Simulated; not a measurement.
Run report: GaHSBr, frequency calculation

GaHSBr, multiplicity 2, computed with UHF/def2-SVP.

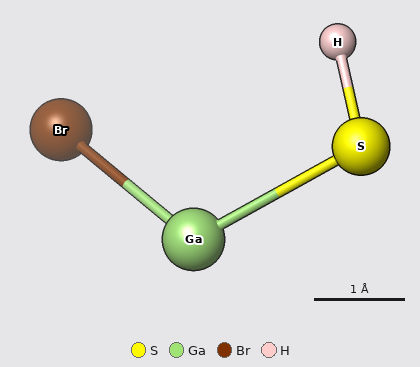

Fig. 1: The structure (ball-and-stick view, seen at a tilt). Sticks mark near contacts. Bond lengths as drawn: Br–Ga 2.33 Å, Ga–S 2.24 Å and H–S 1.34 Å.

### Results in brief

```csv
quantity,value
outcome,converged
total energy,−133149.9919 eV
mean-field energy,−133149.9919 eV
⟨S²⟩,0.758
largest force (length of the vector),0.003 eV/Å
hardware,"1 thread of Arm Neoverse N1, 98 GiB of memory available, shared host"
wall time,93 s
peak memory,0.25 GiB
```

### Input
```yaml
crystal:
  periodic: [false, false, false]
  atoms:
    - { symbol: S, position_ang: [-0.701623, 1.231345, -0.704116] }
    - { symbol: Ga, position_ang: [-0.750419, -0.951543, -0.21666] }
    - { symbol: Br, position_ang: [1.041011, -1.817576, 1.001643] }
    - { symbol: H, position_ang: [0.466531, 1.477574, -0.101067] }
magnetization:
  spin_polarized: true
  initial_magnetization: 1
basis:
  gaussian: { orbitals: def2-SVP }
hamiltonian:
  xc: hf
phonons: {}
```

Run as:
```bash
dft run input.yaml --threads 1 --pin off --max-ram 2560MiB --backend cpu --events-out ev --progress --plain --runs-dir out
```

### Output
```
Engine: dft, aarch64-unknown-linux-gnu
Functional definition: HF
  exchange = exact_x
  correlation = 0
886 factors; integrals over basis functions are off by at most 2.7e-4 eV
mean field evaluation 1: about -133148.5305 eV, gradient 1.1e1 eV
mean field evaluation 2: about -133148.5449 eV, gradient 1.2e1 eV
mean field evaluation 4: about -133149.9016 eV, gradient 2.1e0 eV
mean field evaluation 8: about -133149.9904 eV, gradient 2.0e-1 eV
mean field -133149.99187372 eV, -4893.1719490534 hartree, gradient 5.0e-5 eV, S^2 0.757713; 0 other end points of the search recorded, 0 dependent functions left out
the calculation of the forces begins
reference -133149.99187372 eV, -4893.1719490534 hartree; 42, 41 occupied and 45, 46 virtual orbitals, 886 factors
these checks for a lower state are left out or cut short: stability, starts, cluster_reference, orbital_swaps, neighbouring_geometries, increment
886 factors; integrals over basis functions are off by at most 2.7e-4 eV
mean field evaluation 16: about -133149.9918 eV, gradient 1.5e-4 eV
mean field -133149.99180127 eV, -4893.1719463906 hartree, gradient 2.0e-6 eV, S^2 0.757707; 0 other end points of the search recorded, 0 dependent functions left out
[... from here on the field's lines of each further geometry are left out, up to the last ...]
the calculation of the forces begins
reference -133149.99185437 eV, -4893.1719483421 hartree; 42, 41 occupied and 45, 46 virtual orbitals, 886 factors
these checks for a lower state are left out or cut short: stability, starts, cluster_reference, orbital_swaps, neighbouring_geometries, increment
886 factors; integrals over basis functions are off by at most 2.7e-4 eV
mean field -133149.99185444 eV, -4893.1719483445 hartree, gradient 1.8e-6 eV, S^2 0.757711; 0 other end points of the search recorded, 0 dependent functions left out
the calculation of the forces begins
reference -133149.99185444 eV, -4893.1719483445 hartree; 42, 41 occupied and 45, 46 virtual orbitals, 886 factors
Total energy: -133149.99187372 eV, -4893.1719490534 hartree
Atom 0 at    -0.701623     1.231345    -0.704116 Å, force     0.000382    -0.000855     0.000409 eV/Å
Atom 1 at    -0.750419    -0.951543    -0.216660 Å, force     0.001757    -0.000160     0.001039 eV/Å
Atom 2 at     1.041011    -1.817576     1.001643 Å, force    -0.001939     0.001451    -0.001444 eV/Å
Atom 3 at     0.466531     1.477574    -0.101067 Å, force    -0.000200    -0.000437    -0.000004 eV/Å
Dipole moment:    -0.195537    -0.039028    -0.101470 e Å
Vibrations: 109.01 253.52 284.28 396.96 702.95 2851.37 cm⁻¹, zero-point energy 0.285045 eV
```

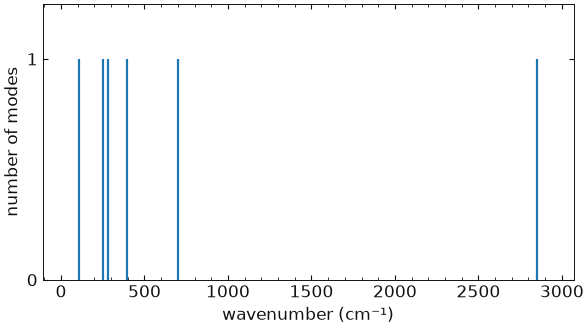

Fig. 2: Harmonic vibrational wavenumbers from the force constants; neighbouring modes closer than 12 cm⁻¹ are counted in one stick. 6 modes from 109 to 2851 cm⁻¹, none imaginary.
